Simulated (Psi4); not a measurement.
# BH2O (SMILES [BH]O): a chain of runs

Aim: a structure relaxation (doublet BH2O, USVWN-RPA/6-31+G*), then the energy (singlet BH2O+, SVWN-RPA/6-31+G*), then a structure relaxation (singlet BH2O+, SVWN-RPA/6-31+G*), then the energy (doublet BH2O, USVWN-RPA/6-31+G*) of BH2O. 

The calculation is run with Psi4 1.11.

## (1) The system as given

The species is BH2O (4 atoms), meant as a doublet with charge 0. SMILES: `[BH]O`. The shape is that of a PBE0-D4/def2-TZVP optimisation. The run starts from this shape.

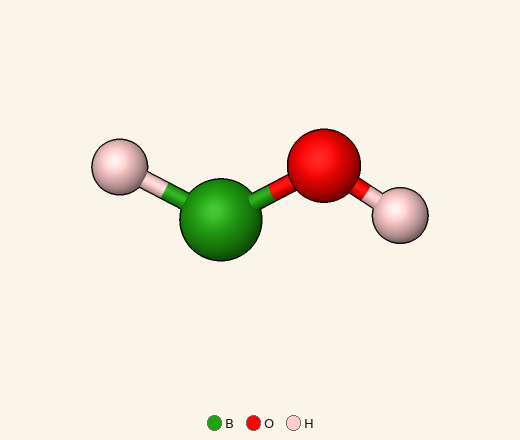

The structure, seen from a chosen angle (boron green, oxygen red, hydrogen pink).

## (2) A geometry optimisation at USVWN-RPA/6-31+G(d) (density fitting, Cartesian functions) (run 1)

The input, bh2o.dat:

```
memory 1600 mb

molecule {
  0 2
  B     -0.006100    -0.485500     0.388300
  O      0.119700     0.544500    -0.448600
  H     -1.064200    -1.032400     0.540300
  H      1.006100     0.913200    -0.500300
}

set {
  reference uks
}

energy_value, wavefunction = opt("svwn/6-31+G*", return_wfn=True)
print_variables()
```

Run with:

```sh
$ psi4 -n 1 bh2o.dat bh2o.out
```

bh2o.out:

```text
Psi4 1.11 release

gradient() will perform analytic gradient computation.

   => Loading Basis Set <=

    Name: 6-31+G*
    Role: ORBITAL
    Keyword: BASIS

         ---------------------------------------------------------
                                   SCF
                              UKS Reference
                        1 Threads,   1525 MiB Core
         ---------------------------------------------------------

  ==> Geometry <==

    Molecular point group: c1
    Full point group: C1

    Geometry (in Angstrom), charge = 0, multiplicity = 2:

       Center              X                  Y                   Z               Mass
    ------------   -----------------  -----------------  -----------------  -----------------
         B           -0.067743276837    -0.597288250923     0.486856348510    11.009305360000
         O            0.058056723163     0.432711749077    -0.350043651490    15.994914619570
         H           -1.125843276837    -1.144188250923     0.638856348510     1.007825032230
         H            0.944456723163     0.801411749077    -0.401743651490     1.007825032230

  Running in c1 symmetry.

  Rotational constants: A =     11.74720  B =      1.13303  C =      1.03336 [cm^-1]
  Rotational constants: A = 352172.12257  B =  33967.32469  C =  30979.33908 [MHz]
  Nuclear repulsion =   25.941696431051930

  Charge       = 0
  Multiplicity = 2
  Electrons    = 15
  Nalpha       = 8
  Nbeta        = 7

  ==> Algorithm <==

  SCF Algorithm Type is DF.
  DIIS enabled.
  MOM disabled.
  Fractional occupation disabled.
  Guess Type is SAD.
  Energy threshold   = 1.00e-08
  Density threshold  = 1.00e-08
  Integral threshold = 1.00e-12

  ==> Primary Basis <==

  Basis Set: 6-31+G*
    Blend: 6-31+G*
    Number of shells: 20
    Number of basis functions: 42
    Number of Cartesian functions: 42
    Spherical Harmonics?: false
    Max angular momentum: 2

  ==> DFT Potential <==

   => LibXC <=

    Version 7.1.2

   => Composite Functional: SVWN <=

    Slater exchange
    Vosko, Wilk & Nusair (VWN5_RPA)

    Deriv               =              1
    GGA                 =          FALSE
    Meta                =          FALSE

    Exchange Hybrid     =          FALSE
    MP2 Hybrid          =          FALSE

   => Exchange Functionals <=

    1.0000         XC_LDA_X

   => Correlation Functionals <=

    1.0000   XC_LDA_C_VWN_RPA

   => LibXC Density Thresholds  <==

    XC_LDA_C_VWN_RPA:  1.00E-15
    XC_LDA_X:  1.00E-15

   => Molecular Quadrature <=

    Radial Scheme          =       TREUTLER
    Pruning Scheme         =           NONE
    Nuclear Scheme         =       TREUTLER

    Blocking Scheme        =         OCTREE
    BS radius alpha        =              1
    Pruning alpha          =              1
    Radial Points          =             75
    Spherical Points       =            302
    Total Points           =          88654
    Total Blocks           =            714
    Max Points             =            256
    Max Functions          =             42
    Weights Tolerance      =       1.00E-15

   => Loading Basis Set <=

    Name: (6-31+G* AUX)
    Role: JKFIT
    Keyword: DF_BASIS_SCF

  ==> Integral Setup <==

  DFHelper Memory: AOs need 0.004 GiB; user supplied 1.092 GiB.
  SCF_SUBTYPE=INCORE selected. In-core MEM_DF algorithm will be used.
  Using in-core AOs.

  ==> MemDFJK: Density-Fitted J/K Matrices <==

    J tasked:                   Yes
    K tasked:                    No
    wK tasked:                   No
    Memory [MiB]:              1117
    Algorithm:                 Core
    Schwarz Cutoff:           1E-12
    Mask sparsity (%):       0.0000
    Fitting Condition:        1E-10

   => Auxiliary Basis Set <=

  Basis Set: (6-31+G* AUX)
    Blend: HEAVY-AUG-CC-PVDZ-JKFIT
    Number of shells: 74
    Number of basis functions: 252
    Number of Cartesian functions: 252
    Spherical Harmonics?: false
    Max angular momentum: 3

  Cached 100.0% of DFT collocation blocks in 0.026 [GiB].

  Minimum eigenvalue in the overlap matrix is 4.3200578973E-03.
  Reciprocal condition number of the overlap matrix is 6.3172332781E-04.
    Using symmetric orthogonalization.

  ==> Pre-Iterations <==

  SCF Guess: Superposition of Atomic Densities via on-the-fly atomic UHF (no occupation information).

   -------------------------
    Irrep   Nso     Nmo
   -------------------------
     A         42      42
   -------------------------
    Total      42      42
   -------------------------

  ==> Iterations <==

                           Total Energy        Delta E     RMS |[F,P]|

   @DF-UKS iter SAD:  -100.25805716881420   -1.00258e+02   0.00000e+00
   @DF-UKS iter   1:  -100.47015911591903   -2.12102e-01   1.68569e-02 ADIIS/DIIS
   @DF-UKS iter   2:   -99.63563912909413    8.34520e-01   3.69451e-02 ADIIS/DIIS
   @DF-UKS iter   3:  -100.66293937397127   -1.02730e+00   3.92153e-03 ADIIS/DIIS
   @DF-UKS iter   4:  -100.67892498872513   -1.59856e-02   1.50172e-03 ADIIS/DIIS
   @DF-UKS iter   5:  -100.68122914509163   -2.30416e-03   1.77963e-04 ADIIS/DIIS
   @DF-UKS iter   6:  -100.68125986872069   -3.07236e-05   3.14099e-05 DIIS
   @DF-UKS iter   7:  -100.68126080531883   -9.36598e-07   5.62665e-06 DIIS
   @DF-UKS iter   8:  -100.68126083577390   -3.04551e-08   5.70132e-07 DIIS
   @DF-UKS iter   9:  -100.68126083631947   -5.45569e-10   1.38635e-07 DIIS
   @DF-UKS iter  10:  -100.68126083634790   -2.84359e-11   3.28875e-08 DIIS
   @DF-UKS iter  11:  -100.68126083634921   -1.30740e-12   3.35224e-09 DIIS
  Energy and wave function converged.

  ==> Post-Iterations <==

[... 6 lines left out ...]
   @S^2 Expected:                7.500000000E-01
[... 2 lines left out ...]
   @S   Observed:                5.000000000E-01
[... 44 lines left out ...]
    Nuclear Repulsion Energy =             25.9416964310519305
[... 2 lines left out ...]
    DFT Exchange-Correlation Energy =     -12.7468024194233571
[... 2 lines left out ...]
    Total Energy =                       -100.6812608363492103
[... 25 lines left out ...]
 Dipole Z            :          0.0728142           -0.2436892           -0.1708750
[... 122 lines left out ...]
	Measures of convergence in internal coordinates in au.
[... 84 lines left out ...]
    Weights Tolerance      =       1.00E-15
[... 42 lines left out ...]
   @DF-UKS iter   1:  -100.68158034063708   -8.66687e-03   8.98877e-05 DIIS
[... 2 lines left out ...]
   @DF-UKS iter   4:  -100.68158781123253   -1.84634e-07   6.94535e-06 DIIS
[... 2 lines left out ...]
   @DF-UKS iter   7:  -100.68158784926749   -5.22959e-11   4.61135e-08 DIIS
[... 10 lines left out ...]
   @Spin Contamination Metric:   1.476558410E-03
[... 2 lines left out ...]
   @S   Expected:                5.000000000E-01
[... 9 lines left out ...]
  @DF-UKS Final Energy:  -100.68158784927071
[... 5 lines left out ...]
    Two-Electron Energy =                  74.4717772949070422
[... 2 lines left out ...]
    VV10 Nonlocal Energy =                  0.0000000000000000
[... 25 lines left out ...]
 Dipole Y            :          0.1020450            0.2678536            0.3698986
[... 90 lines left out ...]
	                                 ==> Convergence Check <==
[... 8 lines left out ...]
	  Convergence Criteria     1.00e-06 *    3.00e-04 *             o    1.20e-03 *             o
[... 88 lines left out ...]
   @DF-UKS iter   0:  -100.68084224263677   -1.00681e+02   9.90204e-05
[... 2 lines left out ...]
   @DF-UKS iter   3:  -100.68159404828094   -2.67933e-07   6.41628e-06 DIIS
[... 2 lines left out ...]
   @DF-UKS iter   6:  -100.68159407622991   -1.55183e-11   3.06595e-08 DIIS
[... 10 lines left out ...]
   @Spin Contamination Metric:   1.479756642E-03
[... 2 lines left out ...]
   @S   Expected:                5.000000000E-01
[... 9 lines left out ...]
  @DF-UKS Final Energy:  -100.68159407623114
[... 5 lines left out ...]
    Two-Electron Energy =                  74.4707745764991103
[... 2 lines left out ...]
    VV10 Nonlocal Energy =                  0.0000000000000000
[... 25 lines left out ...]
 Dipole Y            :          0.0988586            0.2739493            0.3728079
[... 90 lines left out ...]
	                                 ==> Convergence Check <==
[... 8 lines left out ...]
	  Convergence Criteria     1.00e-06 *    3.00e-04 *             o    1.20e-03 *             o
[... 88 lines left out ...]
   @DF-UKS iter   0:  -100.68155337866824   -1.00682e+02   1.37531e-05
[... 2 lines left out ...]
   @DF-UKS iter   3:  -100.68159426319779   -1.58136e-07   8.85715e-07 DIIS
[... 2 lines left out ...]
   @DF-UKS iter   6:  -100.68159426400476   -2.44427e-12   7.83279e-09 DIIS
[... 10 lines left out ...]
   @S^2 Expected:                7.500000000E-01
[... 2 lines left out ...]
   @S   Observed:                5.000000000E-01
[... 44 lines left out ...]
    Nuclear Repulsion Energy =             25.8284741310631425
[... 2 lines left out ...]
    DFT Exchange-Correlation Energy =     -12.7361328150874744
[... 2 lines left out ...]
    Total Energy =                       -100.6815942640047581
[... 25 lines left out ...]
 Dipole Z            :          0.0873011           -0.2681229           -0.1808218
[... 2 lines left out ...]
 ------------------------------------------------------------------------------------

	total time  =          0 seconds =       0.00 minutes

         ------------------------------------------------------------
                                   SCF GRAD
         ------------------------------------------------------------

  ==> Geometry <==

    Molecular point group: c1
    Full point group: C1

    Geometry (in Angstrom), charge = 0, multiplicity = 2:

       Center              X                  Y                   Z               Mass
    ------------   -----------------  -----------------  -----------------  -----------------
         B           -0.062369082034    -0.598096145043     0.489115025747    11.009305360000
         O            0.054809393624     0.431637996112    -0.350100857713    15.994914619570
         H           -1.137997782124    -1.137941722717     0.630114487229     1.007825032230
         H            0.949441935474     0.821031754474    -0.416767283221     1.007825032230

  Nuclear repulsion =   25.828474131063142

   => Molecular Quadrature <=

    Radial Scheme          =       TREUTLER
    Pruning Scheme         =           NONE
    Nuclear Scheme         =       TREUTLER

    Blocking Scheme        =         OCTREE
    BS radius alpha        =              1
    Pruning alpha          =              1
    Radial Points          =             75
    Spherical Points       =            302
    Total Points           =          88668
    Total Blocks           =            721
    Max Points             =            256
    Max Functions          =             42
    Weights Tolerance      =       1.00E-15

  -Total Gradient:
     Atom            X                  Y                   Z
    ------   -----------------  -----------------  -----------------
       1        0.000020545332    -0.000003695125     0.000008699934
       2       -0.000079589393     0.000029757920    -0.000049223373
       3       -0.000001123431     0.000001903628    -0.000001487931
       4        0.000036447876    -0.000002125765     0.000013095029

	total time  =          1 seconds =       0.02 minutes

    			-----------------------------------------

    			 OPTKING 3.0: for geometry optimizations

    			        with contributions from

    			-----------------------------------------

	                            ===> Fragment 1 <==

	 Z (Atomic Numbers)          Masses                          Geom
	       5.000000            11.009305         -0.11786048 -1.13023791  0.92429344
	       8.000000            15.994915          0.10357474  0.81567760 -0.66159474
	       1.000000             1.007825         -2.15050414 -2.15039820  1.19074381
	       1.000000             1.007825          1.79418523  1.55152516 -0.78757602

	 - Coordinate -           - BOHR/RAD -       - ANG/DEG -
	 R(1,2)           =         2.520052           1.333554
	 R(1,3)           =         2.289839           1.211731
	 R(2,4)           =         1.848109           0.977977
	 B(1,2,4)         =         2.016097         115.513871
	 B(2,1,3)         =         2.088911         119.685760
	 D(3,1,2,4)       =        -3.141613        -180.001191

	        --- Internal Coordinate Step in ANG or DEG, aJ/ANG or AJ/DEG ---
	-------------------------------------------------------------------------------
	           Coordinate      Previous         Force          Change          New
	           ----------      --------        ------          ------        ------
	               R(1,2)       1.33355       -0.00015       -0.00002       1.33353
	               R(1,3)       1.21173       -0.00001        0.00001       1.21174
	               R(2,4)       0.97798       -0.00030       -0.00005       0.97793
	             B(1,2,4)     115.51387        0.00001        0.04024     115.55411
	             B(2,1,3)     119.68576       -0.00000       -0.00820     119.67756
	           D(3,1,2,4)    -180.00119        0.00000        0.00224    -179.99895
	-------------------------------------------------------------------------------

	                                 ==> Convergence Check <==

	Measures of convergence in internal coordinates in au.

	Criteria marked as inactive (o), active & met (*), and active & unmet ( ).

	----------------------------------------------------------------------------------------------
	   Step    Total Energy     Delta E     Max Force     RMS Force      Max Disp      RMS Disp
	----------------------------------------------------------------------------------------------
	  Convergence Criteria     1.00e-06 *    3.00e-04 *             o    1.20e-03 *             o
	----------------------------------------------------------------------------------------------
	     4    -100.68159426   -1.88e-07 *    7.23e-05 *    3.40e-05 o    7.02e-04 *    2.96e-04 o  ~
	----------------------------------------------------------------------------------------------

Next Geometry in Ang
	Fragment 1 (Ang)

	    B  -0.0623530709  -0.5982278235   0.4892437696
	    O   0.0549775652   0.4315029548  -0.3499238555
	    H  -1.1381140783  -1.1378869035   0.6300222294
	    H   0.9493740490   0.8212436549  -0.4169807714

    Final optimized geometry and variables:
    Molecular point group: c1
    Full point group: C1

    Geometry (in Angstrom), charge = 0, multiplicity = 2:

    B           -0.062369082034    -0.598096145043     0.489115025747
    O            0.054809393624     0.431637996112    -0.350100857713
    H           -1.137997782124    -1.137941722717     0.630114487229
    H            0.949441935474     0.821031754474    -0.416767283221

  Variable Map:
  ----------------------------------------------------------------------------
  "CURRENT ENERGY"              =>    -100.681594264005
  "CURRENT REFERENCE ENERGY"    =>    -100.681594264005
  "DD SOLVATION ENERGY"         =>       0.000000000000
  "DFT FUNCTIONAL TOTAL ENERGY" =>    -100.681594264005
  "DFT TOTAL ENERGY"            =>    -100.681594264005
  "DFT VV10 ENERGY"             =>       0.000000000000
  "DFT XC ENERGY"               =>     -12.736132815087
  "GRID ELECTRONS ALPHA"        =>       8.000001530358
  "GRID ELECTRONS BETA"         =>       7.000000526022
  "GRID ELECTRONS TOTAL"        =>      15.000002056379
  "NUCLEAR REPULSION ENERGY"    =>      25.828474131063
  "ONE-ELECTRON ENERGY"         =>    -188.244425669441
  "OPTIMIZATION ITERATIONS"     =>       4.000000000000
  "PCM POLARIZATION ENERGY"     =>       0.000000000000
  "PE ENERGY"                   =>       0.000000000000
  "SCF ITERATION ENERGY"        =>    -100.681594264005
  "SCF ITERATIONS"              =>       6.000000000000
  "SCF TOTAL ENERGY"            =>    -100.681594264005
  "TWO-ELECTRON ENERGY"         =>      74.470490089461
  "XC GRID RADIAL POINTS"       =>      75.000000000000
  "XC GRID SPHERICAL POINTS"    =>     302.000000000000
  "XC GRID TOTAL POINTS"        =>   88668.000000000000

  Array Variable Map:
  ----------------------------------------------------------------------------
  "CURRENT DIPOLE"              =>       0.461626720498 ... -0.180821774501 1 by 3
  "CURRENT GRADIENT"            =>       0.000020545332 ... 0.000013095029 4 by 3
  "DFT TOTAL GRADIENT"          =>       0.000020545332 ... 0.000013095029 4 by 3
  "SCF DIPOLE"                  =>       0.461626720498 ... -0.180821774501 1 by 3
  "SCF TOTAL ENERGIES"          =>    -100.681553378668 ... -100.681594264005 1 by 7
  "SCF TOTAL GRADIENT"          =>       0.000020545332 ... 0.000013095029 4 by 3

    Psi4 run time: 0:00:04.03

[set-up sections that repeat, and orbital energies of the middle runs, are left out above]
```

The script printed:

```text
Optimizer: Optimization complete!
```

Run time: 4.8 s. Hardware: 1 thread of AMD EPYC 9R45 (Zen 5), shared host; peak memory 0.26 GiB.

The path in brief:

```
step  energy from the first frame kept (eV)  largest force (eV/Å)
   0                                 0.0000                0.8325
   1                                -0.0089                0.0674
   2                                -0.0091                0.0082
   3                                -0.0091                0.0050
```

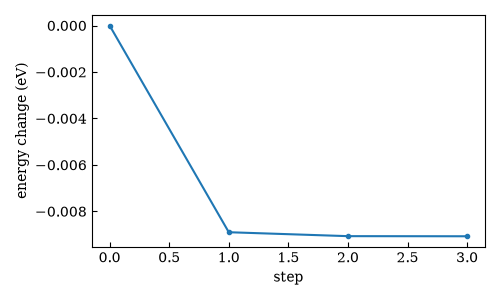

Energy along the run.

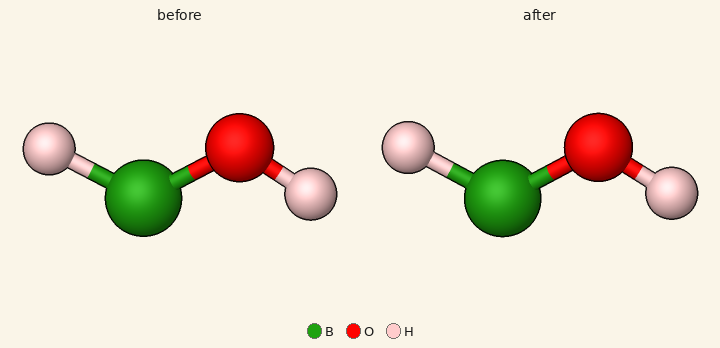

Before and after, at one scale.

After the run. Bond lengths: B1–O2 1.334 Å, B1–H3 1.212 Å, O2–H4 0.978 Å. Angles: B1–O2–H4 115.5°, O2–B1–H3 119.7°.

## (3) The singlet cation: a single-point energy at SVWN-RPA/6-31+G(d) (density fitting, Cartesian functions) (run 2)

The input, bh2o.xyz:

```xyz
4
BH2O
B     -0.000726    -0.486308     0.390559
O      0.116453     0.543426    -0.448657
H     -1.076355    -1.026153     0.531558
H      1.011085     0.932820    -0.515324
```

The input, run.py:

```python
import psi4

psi4.set_memory(1600000000)
psi4.set_num_threads(1)
psi4.core.set_output_file('run.log', False)

with open('bh2o.xyz') as f:
    atoms = ''.join(f.readlines()[2:])
mol = psi4.geometry('1 1\n' + atoms + '')

psi4.set_options({
    'reference': 'rks',
})

result, w = psi4.energy("svwn/6-31+G*", molecule=mol, return_wfn=True)
print('E =', round(result, 9))
```

Run with:

```sh
$ python run.py
```

run.log (excerpt; [...] marks lines left out):

```text
[...]
  Running in c1 symmetry.
[...]
  Nuclear repulsion =   25.828475614136465
[...]
  Multiplicity = 1
[...]
  Nalpha       = 7
  Nbeta        = 7
[...]
    Number of basis functions: 42
[...]
   @DF-RKS iter   1:  -100.19147123786634    5.90478e-02   1.54831e-02 ADIIS/DIIS
[...]
   @DF-RKS iter   9:  -100.35726352749334   -3.18407e-09   2.09162e-07 DIIS
[...]
    Orbital Energies [Eh]
    ---------------------
    Doubly Occupied:
       1A    -19.027411     2A     -6.889292     3A     -1.297792
       4A     -0.869149     5A     -0.714135     6A     -0.693790
       7A     -0.672485
[...]
  @DF-RKS Final Energy:  -100.35726352749334
   => Energetics <=
    Nuclear Repulsion Energy =             25.8284756141364653
    One-Electron Energy =                -183.5001927164072981
    Two-Electron Energy =                  69.7099401264286200
    DFT Exchange-Correlation Energy =     -12.3954865516511372
    Empirical Dispersion Energy =           0.0000000000000000
    VV10 Nonlocal Energy =                  0.0000000000000000
    Total Energy =                       -100.3572635274933447
[...]
 Multipole Moments:
 ------------------------------------------------------------------------------------
     Multipole            Electronic (a.u.)      Nuclear  (a.u.)        Total (a.u.)
 ------------------------------------------------------------------------------------
 L = 1.  Multiply by 2.5417464519 to convert [e a0] to [Debye]
 Dipole X            :          0.7949360           -0.1170239            0.6779120
 Dipole Y            :         -0.8329844            0.2753589           -0.5576255
 Dipole Z            :          0.9411415           -0.2681239            0.6730176
 Magnitude           :                                                    1.1061029
[...]
```

On the terminal:

```text
E = -100.357263527
```

Wall time 1.3 s (1 thread of AMD EPYC 9R45 (Zen 5), shared host); peak memory 0.22 GiB.

(Part 1 of 2 ends here.)
